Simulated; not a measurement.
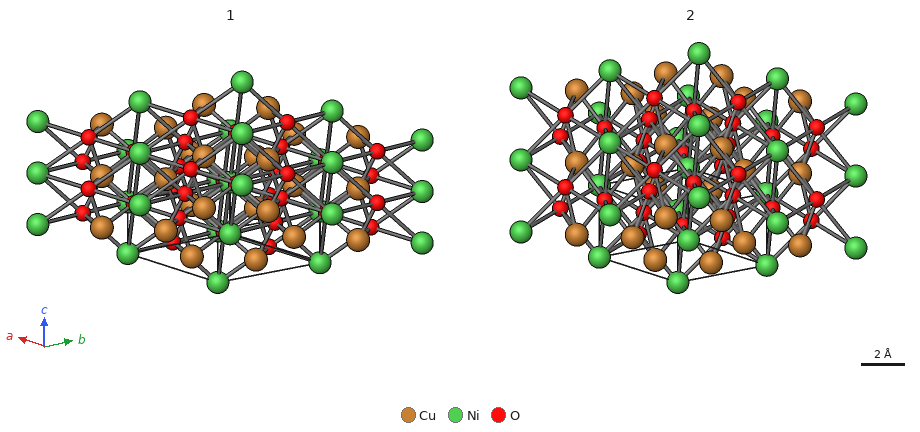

Two geometries of solid Cu$_{2}$NiO$_{3}$ (a generated structure, set up in P6/mmm) (coarse preliminary run), drawn at one scale. One is the start of a relaxation, the other its converged end. The picture is a ball-and-stick view of the cell of the calculation, repeated 2 × 2 × 2 with one cell outlined, seen from a free direction.

Theory: DFT PBE, scalar-relativistic, plane waves, PAW. (plane-wave cutoff 420 eV; k-point mesh 6 × 6 × 4; occupations gaussian; smearing width 0.1 eV; collinear spin; cell and atoms relaxed; force threshold 0.04 eV/Å; at most 70 steps)

Question: Which one is relaxed?

Answer: Structure 1 is the relaxed one. The energy falls by 559 meV per atom in 9 accepted moves (11 points after the start). All forces vanish by symmetry, so only the cell relaxes. Pressure: −9.75 GPa at the start and 0.22 GPa at the end. At 2 points the geometry stayed and the basis and grid were re-selected for the new cell (energy shift of 26.2 meV per atom at most each time). No atom moves by more than 0.005 Å relative to the cell. Cell: a = b 4.579 → 5.256 Å (+14.8 %), c 3.773 → 2.698 Å (−28.5 %). Volume −5.8 %. Near-neighbour distances that change, for instance: Cu–O 2.304 → 2.030 Å, Ni–O 2.967 → 2.954 Å. Bond angles that change, for instance: O–Cu–O 110.0° → 83.3°, Cu–O–Cu 70.0° → 96.7°, Cu–O–Cu 110.0° → 83.3°. The space group stays P6/mmm (No. 191).

Limits of the set-up: the k-point mesh may be coarse for a cell with partly filled bands.

Timing: the PBE cell relaxation behind this (6 atoms in its input) took 5.5 min of wall time on one thread of Intel Xeon at 2.5 GHz (Skylake/Cascade Lake), with a peak memory of 0.47 GiB. Command: `dft run input.yaml --threads 1 --pin off --max-ram 2560MiB --backend cpu --events-out ev --progress --plain --runs-dir out`. The host was shared with other jobs. The program was a development build.
